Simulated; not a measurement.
# Molecular dynamics, with input and output: HfNH6O3F (part 1 of 5)

HfNH6O3F, computed with RKS PBE-D4/def2-SVP.

It belongs to a series of runs on one base structure; here: dynamics from the highest image of the converged band.

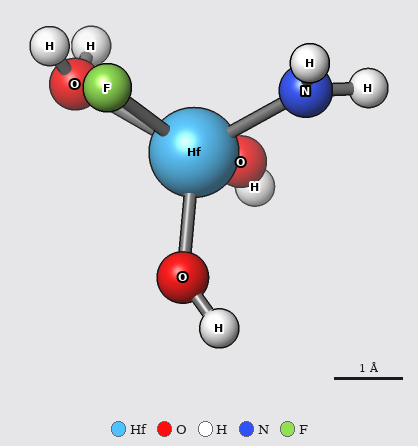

*The starting structure (ball-and-stick view, seen at a tilt). Sticks mark near contacts.*

### Input
```yaml
crystal:
  periodic: [false, false, false]
  atoms:
    - { symbol: Hf, position_ang: [0.269704, 0.353752, 0.119853] }
    - { symbol: O, position_ang: [0.076912, -0.024145, 2.448966] }
    - { symbol: H, position_ang: [-0.79835, -0.25611, 2.810526] }
    - { symbol: O, position_ang: [1.821981, -0.31585, -0.86873] }
    - { symbol: H, position_ang: [2.103352, -0.549582, -1.764508] }
    - { symbol: "N", position_ang: [-0.884221, 1.580235, -1.037909] }
    - { symbol: H, position_ang: [-1.690065, 1.286564, -1.59822] }
    - { symbol: H, position_ang: [-0.687219, 2.568926, -1.226759] }
    - { symbol: O, position_ang: [-1.004626, -1.148359, 0.165981] }
    - { symbol: H, position_ang: [-1.349692, -2.04823, 0.130852] }
    - { symbol: F, position_ang: [1.069054, 1.850554, 1.175223] }
    - { symbol: H, position_ang: [0.32657, 0.870646, 2.769724] }
basis:
  gaussian: { orbitals: def2-SVP }
hamiltonian:
  xc: pbe
  dispersion: d4
md:
  timestep: 0.5
  n_steps: 200
  ensemble: nve
  temperature: 300.0
  initial_velocities: maxwell_boltzmann
  seed: 11536
```

Hardware: 4 threads of Arm Neoverse V2, 24 GiB of memory available, shared host.

Command:
```bash
dft run input.yaml --threads 4 --pin off --max-ram 5120MiB --backend cpu --events-out ev --progress --plain --runs-dir out
```

### The program's output
```
Engine: dft, aarch64-unknown-linux-gnu
Functional definition: PBE
  parameter kappa = 0.804
  parameter beta = 0.06672455060314922
  exchange = pbe_x(kappa = kappa, mu = beta*pi^2/3)
  correlation = pbe_c(beta = beta)
1411 factors; their error is unknown
mean field evaluation 1: about -11716.3578 eV, gradient 1.2e2 eV
mean field evaluation 2: about -11521.5249 eV, gradient 3.0e2 eV
mean field evaluation 4: about -11739.9782 eV, gradient 3.0e1 eV
mean field evaluation 8: about -11741.5226 eV, gradient 2.9e-1 eV
mean field evaluation 16: about -11741.4373 eV, gradient 1.6e-3 eV
mean field -11741.43724982 eV, -431.4898602990 hartree, gradient 5.5e-5 eV, S^2 0.000000; 0 other end points of the search recorded, 0 dependent functions left out
the calculation of the forces begins
reference -11741.43733640 eV, -431.4898634806 hartree; 29, 29 occupied and 103, 103 virtual orbitals, 1411 factors
md step     0: t =     0.00 fs  T =   300.0 K  F+E_penalty+E_count = -11741.64964319 eV  E_kin = 0.387780 eV  conserved = -11741.26186319 eV  (31 SCF iters)
these checks for a lower state are left out or cut short: starts, cluster_reference, orbital_swaps, neighbouring_geometries, increment
1411 factors; their error is unknown
mean field -11741.42259812 eV, -431.4893218589 hartree, gradient 1.2e-5 eV, S^2 0.000000; 0 other end points of the search recorded, 0 dependent functions left out
the calculation of the forces begins
reference -11741.42268485 eV, -431.4893250462 hartree; 29, 29 occupied and 103, 103 virtual orbitals, 1411 factors
md step     1: t =     0.50 fs  T =   289.0 K  F+E_penalty+E_count = -11741.63500903 eV  E_kin = 0.373594 eV  conserved = -11741.26141505 eV  (33 SCF iters, 3 dispersion substeps)
[... from here on the SCF iterations and repeated set-up lines of each step are left out, up to the last step ...]
md step     2: t =     1.00 fs  T =   261.4 K  F+E_penalty+E_count = -11741.59823586 eV  E_kin = 0.337867 eV  conserved = -11741.26036862 eV  (31 SCF iters, 3 dispersion substeps)
md step     3: t =     1.50 fs  T =   229.2 K  F+E_penalty+E_count = -11741.55549512 eV  E_kin = 0.296303 eV  conserved = -11741.25919248 eV  (32 SCF iters, 3 dispersion substeps)
md step     4: t =     2.00 fs  T =   206.2 K  F+E_penalty+E_count = -11741.52496849 eV  E_kin = 0.266538 eV  conserved = -11741.25843007 eV  (31 SCF iters, 3 dispersion substeps)
md step     5: t =     2.50 fs  T =   201.1 K  F+E_penalty+E_count = -11741.51844157 eV  E_kin = 0.260006 eV  conserved = -11741.25843551 eV  (30 SCF iters, 3 dispersion substeps)
md step     6: t =     3.00 fs  T =   214.1 K  F+E_penalty+E_count = -11741.53588770 eV  E_kin = 0.276724 eV  conserved = -11741.25916367 eV  (31 SCF iters, 3 dispersion substeps)
md step     7: t =     3.50 fs  T =   236.6 K  F+E_penalty+E_count = -11741.56607735 eV  E_kin = 0.305847 eV  conserved = -11741.26022999 eV  (31 SCF iters, 3 dispersion substeps)
md step     8: t =     4.00 fs  T =   256.2 K  F+E_penalty+E_count = -11741.59239403 eV  E_kin = 0.331229 eV  conserved = -11741.26116530 eV  (32 SCF iters, 3 dispersion substeps)
md step     9: t =     4.50 fs  T =   262.0 K  F+E_penalty+E_count = -11741.60019892 eV  E_kin = 0.338597 eV  conserved = -11741.26160182 eV  (32 SCF iters, 3 dispersion substeps)
md step    10: t =     5.00 fs  T =   248.7 K  F+E_penalty+E_count = -11741.58278765 eV  E_kin = 0.321457 eV  conserved = -11741.26133021 eV  (31 SCF iters, 3 dispersion substeps)
md step    11: t =     5.50 fs  T =   220.0 K  F+E_penalty+E_count = -11741.54468738 eV  E_kin = 0.284312 eV  conserved = -11741.26037585 eV  (31 SCF iters, 3 dispersion substeps)
md step    12: t =     6.00 fs  T =   187.1 K  F+E_penalty+E_count = -11741.50095309 eV  E_kin = 0.241821 eV  conserved = -11741.25913186 eV  (31 SCF iters, 3 dispersion substeps)
md step    13: t =     6.50 fs  T =   164.4 K  F+E_penalty+E_count = -11741.47080260 eV  E_kin = 0.212514 eV  conserved = -11741.25828867 eV  (31 SCF iters, 3 dispersion substeps)
md step    14: t =     7.00 fs  T =   161.5 K  F+E_penalty+E_count = -11741.46712706 eV  E_kin = 0.208755 eV  conserved = -11741.25837191 eV  (31 SCF iters, 3 dispersion substeps)
md step    15: t =     7.50 fs  T =   177.5 K  F+E_penalty+E_count = -11741.48872953 eV  E_kin = 0.229450 eV  conserved = -11741.25927929 eV  (32 SCF iters, 3 dispersion substeps)
md step    16: t =     8.00 fs  T =   202.2 K  F+E_penalty+E_count = -11741.52176769 eV  E_kin = 0.261365 eV  conserved = -11741.26040235 eV  (31 SCF iters, 3 dispersion substeps)
md step    17: t =     8.50 fs  T =   222.5 K  F+E_penalty+E_count = -11741.54871801 eV  E_kin = 0.287546 eV  conserved = -11741.26117153 eV  (32 SCF iters, 3 dispersion substeps)
md step    18: t =     9.00 fs  T =   228.8 K  F+E_penalty+E_count = -11741.55718128 eV  E_kin = 0.295808 eV  conserved = -11741.26137339 eV  (32 SCF iters, 3 dispersion substeps)
md step    19: t =     9.50 fs  T =   218.6 K  F+E_penalty+E_count = -11741.54363232 eV  E_kin = 0.282567 eV  conserved = -11741.26106516 eV  (32 SCF iters, 3 dispersion substeps)
md step    20: t =    10.00 fs  T =   195.3 K  F+E_penalty+E_count = -11741.51288365 eV  E_kin = 0.252494 eV  conserved = -11741.26038919 eV  (32 SCF iters, 3 dispersion substeps)
md step    21: t =    10.50 fs  T =   167.3 K  F+E_penalty+E_count = -11741.47579958 eV  E_kin = 0.216268 eV  conserved = -11741.25953203 eV  (32 SCF iters, 3 dispersion substeps)
md step    22: t =    11.00 fs  T =   144.9 K  F+E_penalty+E_count = -11741.44603282 eV  E_kin = 0.187243 eV  conserved = -11741.25878965 eV  (32 SCF iters, 3 dispersion substeps)
md step    23: t =    11.50 fs  T =   136.6 K  F+E_penalty+E_count = -11741.43514596 eV  E_kin = 0.176602 eV  conserved = -11741.25854346 eV  (33 SCF iters, 3 dispersion substeps)
md step    24: t =    12.00 fs  T =   145.3 K  F+E_penalty+E_count = -11741.44678973 eV  E_kin = 0.187759 eV  conserved = -11741.25903056 eV  (32 SCF iters, 3 dispersion substeps)
md step    25: t =    12.50 fs  T =   165.0 K  F+E_penalty+E_count = -11741.47334324 eV  E_kin = 0.213253 eV  conserved = -11741.26009049 eV  (31 SCF iters, 3 dispersion substeps)
md step    26: t =    13.00 fs  T =   183.6 K  F+E_penalty+E_count = -11741.49855434 eV  E_kin = 0.237372 eV  conserved = -11741.26118187 eV  (32 SCF iters, 3 dispersion substeps)
md step    27: t =    13.50 fs  T =   188.9 K  F+E_penalty+E_count = -11741.50583299 eV  E_kin = 0.244145 eV  conserved = -11741.26168770 eV  (33 SCF iters, 3 dispersion substeps)
md step    28: t =    14.00 fs  T =   175.1 K  F+E_penalty+E_count = -11741.48764078 eV  E_kin = 0.226362 eV  conserved = -11741.26127852 eV  (32 SCF iters, 3 dispersion substeps)
md step    29: t =    14.50 fs  T =   147.2 K  F+E_penalty+E_count = -11741.45039959 eV  E_kin = 0.190248 eV  conserved = -11741.26015180 eV  (32 SCF iters, 3 dispersion substeps)
md step    30: t =    15.00 fs  T =   117.8 K  F+E_penalty+E_count = -11741.41130441 eV  E_kin = 0.152310 eV  conserved = -11741.25899452 eV  (32 SCF iters, 3 dispersion substeps)
md step    31: t =    15.50 fs  T =   100.1 K  F+E_penalty+E_count = -11741.38792356 eV  E_kin = 0.129397 eV  conserved = -11741.25852699 eV  (32 SCF iters, 3 dispersion substeps)
md step    32: t =    16.00 fs  T =    99.5 K  F+E_penalty+E_count = -11741.38748736 eV  E_kin = 0.128567 eV  conserved = -11741.25892022 eV  (33 SCF iters, 3 dispersion substeps)
md step    33: t =    16.50 fs  T =   111.8 K  F+E_penalty+E_count = -11741.40420084 eV  E_kin = 0.144476 eV  conserved = -11741.25972528 eV  (32 SCF iters, 3 dispersion substeps)
md step    34: t =    17.00 fs  T =   127.9 K  F+E_penalty+E_count = -11741.42564009 eV  E_kin = 0.165264 eV  conserved = -11741.26037640 eV  (33 SCF iters, 3 dispersion substeps)
md step    35: t =    17.50 fs  T =   139.7 K  F+E_penalty+E_count = -11741.44123920 eV  E_kin = 0.180612 eV  conserved = -11741.26062677 eV  (33 SCF iters, 3 dispersion substeps)
md step    36: t =    18.00 fs  T =   143.8 K  F+E_penalty+E_count = -11741.44642220 eV  E_kin = 0.185870 eV  conserved = -11741.26055197 eV  (33 SCF iters, 3 dispersion substeps)
md step    37: t =    18.50 fs  T =   140.5 K  F+E_penalty+E_count = -11741.44190583 eV  E_kin = 0.181584 eV  conserved = -11741.26032224 eV  (33 SCF iters, 3 dispersion substeps)
md step    38: t =    19.00 fs  T =   132.5 K  F+E_penalty+E_count = -11741.43127663 eV  E_kin = 0.171240 eV  conserved = -11741.26003674 eV  (33 SCF iters, 3 dispersion substeps)
md step    39: t =    19.50 fs  T =   123.5 K  F+E_penalty+E_count = -11741.41935418 eV  E_kin = 0.159642 eV  conserved = -11741.25971234 eV  (32 SCF iters, 3 dispersion substeps)
md step    40: t =    20.00 fs  T =   117.8 K  F+E_penalty+E_count = -11741.41161589 eV  E_kin = 0.152226 eV  conserved = -11741.25939006 eV  (33 SCF iters, 3 dispersion substeps)
md step    41: t =    20.50 fs  T =   119.1 K  F+E_penalty+E_count = -11741.41324732 eV  E_kin = 0.154011 eV  conserved = -11741.25923587 eV  (32 SCF iters, 3 dispersion substeps)
md step    42: t =    21.00 fs  T =   129.2 K  F+E_penalty+E_count = -11741.42653121 eV  E_kin = 0.167054 eV  conserved = -11741.25947701 eV  (33 SCF iters, 3 dispersion substeps)
md step    43: t =    21.50 fs  T =   145.1 K  F+E_penalty+E_count = -11741.44766532 eV  E_kin = 0.187519 eV  conserved = -11741.26014613 eV  (33 SCF iters, 3 dispersion substeps)
md step    44: t =    22.00 fs  T =   159.2 K  F+E_penalty+E_count = -11741.46663934 eV  E_kin = 0.205748 eV  conserved = -11741.26089123 eV  (32 SCF iters, 3 dispersion substeps)
md step    45: t =    22.50 fs  T =   163.6 K  F+E_penalty+E_count = -11741.47263661 eV  E_kin = 0.211478 eV  conserved = -11741.26115870 eV  (33 SCF iters, 3 dispersion substeps)
md step    46: t =    23.00 fs  T =   155.8 K  F+E_penalty+E_count = -11741.46206642 eV  E_kin = 0.201377 eV  conserved = -11741.26068907 eV  (33 SCF iters, 3 dispersion substeps)
md step    47: t =    23.50 fs  T =   141.0 K  F+E_penalty+E_count = -11741.44210658 eV  E_kin = 0.182268 eV  conserved = -11741.25983834 eV  (32 SCF iters, 3 dispersion substeps)
md step    48: t =    24.00 fs  T =   128.5 K  F+E_penalty+E_count = -11741.42535763 eV  E_kin = 0.166058 eV  conserved = -11741.25929950 eV  (33 SCF iters, 3 dispersion substeps)
md step    49: t =    24.50 fs  T =   124.1 K  F+E_penalty+E_count = -11741.41978152 eV  E_kin = 0.160351 eV  conserved = -11741.25943097 eV  (32 SCF iters, 3 dispersion substeps)
md step    50: t =    25.00 fs  T =   126.5 K  F+E_penalty+E_count = -11741.42343183 eV  E_kin = 0.163472 eV  conserved = -11741.25995962 eV  (33 SCF iters, 3 dispersion substeps)
md step    51: t =    25.50 fs  T =   129.9 K  F+E_penalty+E_count = -11741.42822909 eV  E_kin = 0.167864 eV  conserved = -11741.26036540 eV  (33 SCF iters, 3 dispersion substeps)
md step    52: t =    26.00 fs  T =   129.4 K  F+E_penalty+E_count = -11741.42758191 eV  E_kin = 0.167205 eV  conserved = -11741.26037711 eV  (32 SCF iters, 3 dispersion substeps)
md step    53: t =    26.50 fs  T =   124.3 K  F+E_penalty+E_count = -11741.42069552 eV  E_kin = 0.160618 eV  conserved = -11741.26007788 eV  (33 SCF iters, 3 dispersion substeps)
md step    54: t =    27.00 fs  T =   117.5 K  F+E_penalty+E_count = -11741.41164664 eV  E_kin = 0.151929 eV  conserved = -11741.25971782 eV  (33 SCF iters, 3 dispersion substeps)
md step    55: t =    27.50 fs  T =   113.1 K  F+E_penalty+E_count = -11741.40573354 eV  E_kin = 0.146220 eV  conserved = -11741.25951402 eV  (33 SCF iters, 3 dispersion substeps)
md step    56: t =    28.00 fs  T =   113.4 K  F+E_penalty+E_count = -11741.40613016 eV  E_kin = 0.146578 eV  conserved = -11741.25955237 eV  (33 SCF iters, 3 dispersion substeps)
md step    57: t =    28.50 fs  T =   118.1 K  F+E_penalty+E_count = -11741.41247191 eV  E_kin = 0.152693 eV  conserved = -11741.25977880 eV  (32 SCF iters, 3 dispersion substeps)
md step    58: t =    29.00 fs  T =   125.0 K  F+E_penalty+E_count = -11741.42158722 eV  E_kin = 0.161534 eV  conserved = -11741.26005367 eV  (33 SCF iters, 3 dispersion substeps)
md step    59: t =    29.50 fs  T =   131.0 K  F+E_penalty+E_count = -11741.42955958 eV  E_kin = 0.169313 eV  conserved = -11741.26024639 eV  (34 SCF iters, 3 dispersion substeps)
md step    60: t =    30.00 fs  T =   134.1 K  F+E_penalty+E_count = -11741.43368987 eV  E_kin = 0.173374 eV  conserved = -11741.26031623 eV  (32 SCF iters, 3 dispersion substeps)
md step    61: t =    30.50 fs  T =   133.8 K  F+E_penalty+E_count = -11741.43319740 eV  E_kin = 0.172905 eV  conserved = -11741.26029265 eV  (32 SCF iters, 3 dispersion substeps)
md step    62: t =    31.00 fs  T =   130.6 K  F+E_penalty+E_count = -11741.42893870 eV  E_kin = 0.168773 eV  conserved = -11741.26016595 eV  (32 SCF iters, 3 dispersion substeps)
md step    63: t =    31.50 fs  T =   126.6 K  F+E_penalty+E_count = -11741.42351375 eV  E_kin = 0.163624 eV  conserved = -11741.25989008 eV  (32 SCF iters, 3 dispersion substeps)
md step    64: t =    32.00 fs  T =   125.3 K  F+E_penalty+E_count = -11741.42155361 eV  E_kin = 0.161974 eV  conserved = -11741.25957977 eV  (32 SCF iters, 3 dispersion substeps)
md step    65: t =    32.50 fs  T =   130.0 K  F+E_penalty+E_count = -11741.42765652 eV  E_kin = 0.168100 eV  conserved = -11741.25955616 eV  (32 SCF iters, 3 dispersion substeps)
md step    66: t =    33.00 fs  T =   140.6 K  F+E_penalty+E_count = -11741.44175405 eV  E_kin = 0.181763 eV  conserved = -11741.25999089 eV  (32 SCF iters, 3 dispersion substeps)
md step    67: t =    33.50 fs  T =   151.8 K  F+E_penalty+E_count = -11741.45687365 eV  E_kin = 0.196258 eV  conserved = -11741.26061610 eV  (31 SCF iters, 3 dispersion substeps)
md step    68: t =    34.00 fs  T =   156.4 K  F+E_penalty+E_count = -11741.46314335 eV  E_kin = 0.202177 eV  conserved = -11741.26096640 eV  (31 SCF iters, 3 dispersion substeps)
md step    69: t =    34.50 fs  T =   150.0 K  F+E_penalty+E_count = -11741.45470023 eV  E_kin = 0.193893 eV  conserved = -11741.26080714 eV  (31 SCF iters, 3 dispersion substeps)
md step    70: t =    35.00 fs  T =   134.0 K  F+E_penalty+E_count = -11741.43341250 eV  E_kin = 0.173163 eV  conserved = -11741.26024906 eV  (32 SCF iters, 3 dispersion substeps)
md step    71: t =    35.50 fs  T =   114.4 K  F+E_penalty+E_count = -11741.40745438 eV  E_kin = 0.147872 eV  conserved = -11741.25958257 eV  (32 SCF iters, 3 dispersion substeps)
md step    72: t =    36.00 fs  T =    98.9 K  F+E_penalty+E_count = -11741.38694118 eV  E_kin = 0.127850 eV  conserved = -11741.25909104 eV  (32 SCF iters, 3 dispersion substeps)
md step    73: t =    36.50 fs  T =    93.2 K  F+E_penalty+E_count = -11741.37946290 eV  E_kin = 0.120506 eV  conserved = -11741.25895642 eV  (32 SCF iters, 3 dispersion substeps)
md step    74: t =    37.00 fs  T =    99.0 K  F+E_penalty+E_count = -11741.38713892 eV  E_kin = 0.127909 eV  conserved = -11741.25922999 eV  (32 SCF iters, 3 dispersion substeps)
md step    75: t =    37.50 fs  T =   112.9 K  F+E_penalty+E_count = -11741.40576982 eV  E_kin = 0.145941 eV  conserved = -11741.25982866 eV  (33 SCF iters, 3 dispersion substeps)
md step    76: t =    38.00 fs  T =   128.2 K  F+E_penalty+E_count = -11741.42619668 eV  E_kin = 0.165657 eV  conserved = -11741.26053976 eV  (31 SCF iters, 3 dispersion substeps)
md step    77: t =    38.50 fs  T =   136.7 K  F+E_penalty+E_count = -11741.43773395 eV  E_kin = 0.176679 eV  conserved = -11741.26105453 eV  (31 SCF iters, 3 dispersion substeps)
md step    78: t =    39.00 fs  T =   133.0 K  F+E_penalty+E_count = -11741.43301294 eV  E_kin = 0.171941 eV  conserved = -11741.26107173 eV  (31 SCF iters, 3 dispersion substeps)
md step    79: t =    39.50 fs  T =   117.6 K  F+E_penalty+E_count = -11741.41252415 eV  E_kin = 0.152049 eV  conserved = -11741.26047495 eV  (31 SCF iters, 3 dispersion substeps)
md step    80: t =    40.00 fs  T =    98.0 K  F+E_penalty+E_count = -11741.38612018 eV  E_kin = 0.126619 eV  conserved = -11741.25950147 eV  (32 SCF iters, 3 dispersion substeps)
md step    81: t =    40.50 fs  T =    85.4 K  F+E_penalty+E_count = -11741.36908765 eV  E_kin = 0.110367 eV  conserved = -11741.25872112 eV  (33 SCF iters, 3 dispersion substeps)
md step    82: t =    41.00 fs  T =    88.7 K  F+E_penalty+E_count = -11741.37339977 eV  E_kin = 0.114708 eV  conserved = -11741.25869206 eV  (32 SCF iters, 3 dispersion substeps)
md step    83: t =    41.50 fs  T =   108.3 K  F+E_penalty+E_count = -11741.39943666 eV  E_kin = 0.139957 eV  conserved = -11741.25947969 eV  (31 SCF iters, 3 dispersion substeps)
md step    84: t =    42.00 fs  T =   135.0 K  F+E_penalty+E_count = -11741.43508150 eV  E_kin = 0.174525 eV  conserved = -11741.26055601 eV  (32 SCF iters, 3 dispersion substeps)
md step    85: t =    42.50 fs  T =   156.5 K  F+E_penalty+E_count = -11741.46351818 eV  E_kin = 0.202258 eV  conserved = -11741.26126053 eV  (31 SCF iters, 3 dispersion substeps)
md step    86: t =    43.00 fs  T =   163.9 K  F+E_penalty+E_count = -11741.47320628 eV  E_kin = 0.211914 eV  conserved = -11741.26129224 eV  (32 SCF iters, 3 dispersion substeps)
md step    87: t =    43.50 fs  T =   156.3 K  F+E_penalty+E_count = -11741.46282855 eV  E_kin = 0.202059 eV  conserved = -11741.26076975 eV  (32 SCF iters, 3 dispersion substeps)
md step    88: t =    44.00 fs  T =   139.2 K  F+E_penalty+E_count = -11741.43989751 eV  E_kin = 0.179894 eV  conserved = -11741.26000364 eV  (31 SCF iters, 3 dispersion substeps)
md step    89: t =    44.50 fs  T =   121.3 K  F+E_penalty+E_count = -11741.41609811 eV  E_kin = 0.156800 eV  conserved = -11741.25929849 eV  (32 SCF iters, 3 dispersion substeps)
md step    90: t =    45.00 fs  T =   111.1 K  F+E_penalty+E_count = -11741.40242661 eV  E_kin = 0.143550 eV  conserved = -11741.25887621 eV  (32 SCF iters, 3 dispersion substeps)
md step    91: t =    45.50 fs  T =   113.5 K  F+E_penalty+E_count = -11741.40552238 eV  E_kin = 0.146659 eV  conserved = -11741.25886331 eV  (33 SCF iters, 3 dispersion substeps)
md step    92: t =    46.00 fs  T =   128.6 K  F+E_penalty+E_count = -11741.42556364 eV  E_kin = 0.166279 eV  conserved = -11741.25928465 eV  (32 SCF iters, 3 dispersion substeps)
md step    93: t =    46.50 fs  T =   151.5 K  F+E_penalty+E_count = -11741.45590490 eV  E_kin = 0.195861 eV  conserved = -11741.26004346 eV  (33 SCF iters, 3 dispersion substeps)
md step    94: t =    47.00 fs  T =   173.2 K  F+E_penalty+E_count = -11741.48476100 eV  E_kin = 0.223866 eV  conserved = -11741.26089524 eV  (32 SCF iters, 3 dispersion substeps)
md step    95: t =    47.50 fs  T =   184.0 K  F+E_penalty+E_count = -11741.49923411 eV  E_kin = 0.237776 eV  conserved = -11741.26145859 eV  (31 SCF iters, 3 dispersion substeps)
md step    96: t =    48.00 fs  T =   177.9 K  F+E_penalty+E_count = -11741.49130767 eV  E_kin = 0.229966 eV  conserved = -11741.26134187 eV  (30 SCF iters, 3 dispersion substeps)
md step    97: t =    48.50 fs  T =   157.2 K  F+E_penalty+E_count = -11741.46362221 eV  E_kin = 0.203188 eV  conserved = -11741.26043379 eV  (32 SCF iters, 3 dispersion substeps)
md step    98: t =    49.00 fs  T =   132.7 K  F+E_penalty+E_count = -11741.43065641 eV  E_kin = 0.171477 eV  conserved = -11741.25917917 eV  (31 SCF iters, 3 dispersion substeps)
md step    99: t =    49.50 fs  T =   118.5 K  F+E_penalty+E_count = -11741.41164719 eV  E_kin = 0.153225 eV  conserved = -11741.25842257 eV  (32 SCF iters, 3 dispersion substeps)
md step   100: t =    50.00 fs  T =   123.3 K  F+E_penalty+E_count = -11741.41803867 eV  E_kin = 0.159324 eV  conserved = -11741.25871515 eV  (32 SCF iters, 3 dispersion substeps)
md step   101: t =    50.50 fs  T =   143.6 K  F+E_penalty+E_count = -11741.44546228 eV  E_kin = 0.185676 eV  conserved = -11741.25978667 eV  (33 SCF iters, 3 dispersion substeps)
md step   102: t =    51.00 fs  T =   167.7 K  F+E_penalty+E_count = -11741.47759469 eV  E_kin = 0.216744 eV  conserved = -11741.26085020 eV  (33 SCF iters, 3 dispersion substeps)
md step   103: t =    51.50 fs  T =   182.9 K  F+E_penalty+E_count = -11741.49772324 eV  E_kin = 0.236410 eV  conserved = -11741.26131345 eV  (32 SCF iters, 3 dispersion substeps)
```

Time and hardware: the PBE-D4/def2-SVP dynamics run behind this (12 atoms in its input) took 6.2 min of wall time on 4 threads of Arm Neoverse V2. The machine was shared, and the program was a development build.
